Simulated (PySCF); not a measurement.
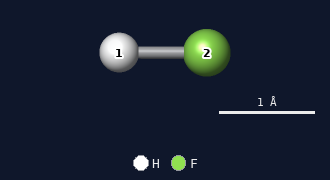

The starting structure (ball-and-stick view, seen on its broad side; atoms are numbered from 1 in the order of the input). Bond lengths as drawn: F–H 0.92 Å.

Geometry relaxation of HF

- system: HF
- method: RKS PBE0-D4/def2-TZVP, density fitting (PySCF 2.14.0)

The program's output
```
relax step 1: E = -2731.803532 eV, largest force component 0.1374 eV/A
relax step 2: E = -2731.803859 eV, largest force component 0.0147 eV/A
relax step 3: E = -2731.803863 eV, largest force component 0.0002 eV/A
```

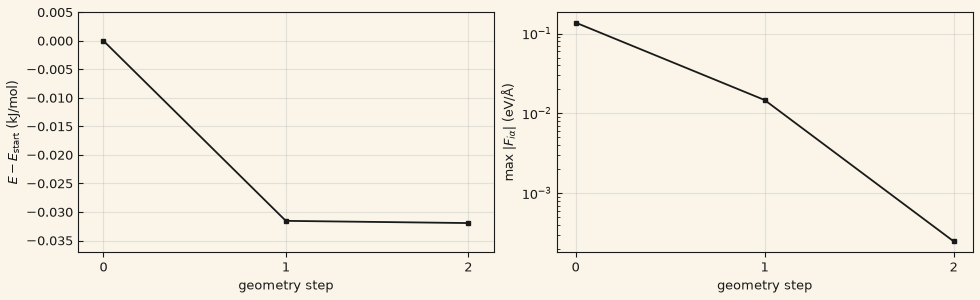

Progress of the relaxation, step by step (the first geometry is step 0 here and step 1 in the log). Over 2 geometry steps the energy falls by 0.03 kJ/mol. Largest force component: 0.14 eV/Å at the start, 0.00025 eV/Å at the end. No atom moves by more than 0.005 Å after the best rigid fit.

```
Total energy -2731.803863 eV, <S^2> 0.0000
```

Trajectory as extended XYZ (Å, eV, eV/Å), 3 frames, from step=1 to step=3
```
2
Properties=species:S:1:pos:R:3:forces:R:3 step=1 energy=-2731.80353
H     2.0192    0.8447   -0.3552   -0.0514   0.1373   0.1342
F     1.7803    1.4827    0.2680    0.0516  -0.1374  -0.1342
2
Properties=species:S:1:pos:R:3:forces:R:3 step=2 energy=-2731.80386
H     2.0199    0.8459   -0.3539    0.0055  -0.0147  -0.0144
F     1.7821    1.4814    0.2669   -0.0053   0.0147   0.0144
2
Properties=species:S:1:pos:R:3:forces:R:3 step=3 energy=-2731.80386
H     2.0211    0.8456   -0.3540    0.0000   0.0001   0.0001
F     1.7834    1.4814    0.2671    0.0003  -0.0001  -0.0001
```

This output came from the following input.

The input
```python
import json, numpy as np
from pyscf import gto, scf, dft, mp, cc
EV, BOHR = 27.211386245988, 0.529177210903
mol = gto.M(atom="""
H 2.019249 0.844681 -0.355227
F 1.780324 1.482674 0.268029
""", basis="def2-tzvp", charge=0, spin=0, max_memory=8670, verbose=0)
def mean_field(mol, dm=None):
    mf = dft.RKS(mol, xc="pbe0").density_fit()
    mf.conv_tol = 1e-9; mf.grids.level = 4
    mf.kernel(dm0=dm)
    if not mf.converged: mf = mf.newton().run(mf.mo_coeff, mf.mo_occ)
    assert mf.converged
    return mf
def d4(mol):
    from pyscf.dispersion.dftd4 import DFTD4Dispersion
    real = gto.M(atom=[(mol.atom_pure_symbol(i), mol.atom_coord(i)) for i in range(2)], unit='B', charge=mol.charge, spin=None, basis='def2-svp', verbose=0)
    r = DFTD4Dispersion(real, xc="pbe0", atm=True).get_dispersion(grad=True); return r["energy"], r["gradient"]
def energy_and_gradient(mol, dm=None):
    mf = mean_field(mol, dm); e, g = d4(mol)
    return mf, (mf.e_tot + e) * EV, (mf.nuc_grad_method().kernel()[:2] + g) * EV / BOHR
out = {}
# rational-function steps on a BFGS-updated Hessian; the first Hessian (eV/A^2) comes from GFN2-xTB
H = np.load("h0.npy"); x = mol.atom_coords(unit="A").ravel(); dm = old = None; trust = 0.2; steps = []
for it in range(90):
    mol.set_geom_(x.reshape(-1, 3), unit="A"); mf, e, g = energy_and_gradient(mol, dm); g = g.ravel(); dm = mf.make_rdm1()
    print(f"relax step {it + 1}: E = {e:.6f} eV, largest force component {abs(g).max():.4f} eV/A", flush=True); steps.append([e, x.reshape(-1, 3).tolist(), (-g).reshape(-1, 3).tolist()])
    if abs(g).max() < 0.008: out['converged'] = True; break
    if old is not None:
        s, z = x - old[0], g - old[1]
        if s @ z > 1e-8: H = H + np.outer(z, z) / (s @ z) - np.outer(H @ s, H @ s) / (s @ H @ s)
        trust = max(0.03, trust / 2) if e > old[2] + 1e-4 else min(0.35, trust * 1.3)
    w, V = np.linalg.eigh(H); w = np.maximum(abs(w), 0.08); f = V.T @ g; M = np.diag(np.append(w, 0.0)); M[-1, :-1] = M[:-1, -1] = f
    dx = V @ (-f / (w - np.linalg.eigvalsh(M)[0])); big = np.linalg.norm(dx.reshape(-1, 3), axis=1).max(); dx *= min(1, trust / big)
    old = (x, g, e); x = x + dx
out.update(energy=e, forces=steps[-1][2], positions=steps[-1][1], steps=steps)
out['s2'] = mf.spin_square()[0]; out['nelec'] = mol.nelec
print(f"Total energy {out['energy']:.6f} eV, <S^2> {out['s2']:.4f}")
json.dump(out, open("out.json", "w"), default=float)
```

Launched with:
```bash
OMP_NUM_THREADS=4 python run.py
```

Results in brief

| quantity | value |
| --- | --- |
| outcome | converged |
| total energy | −2731.8039 eV |
| largest force (length of the vector) at the end | under 0.001 eV/Å |
| hardware | 4 threads of Intel Xeon @ 2.50GHz, 180 GiB of memory available, shared host |
| wall time | 5.1 s (CPU time 12 s) |
| peak memory | 0.32 GiB |
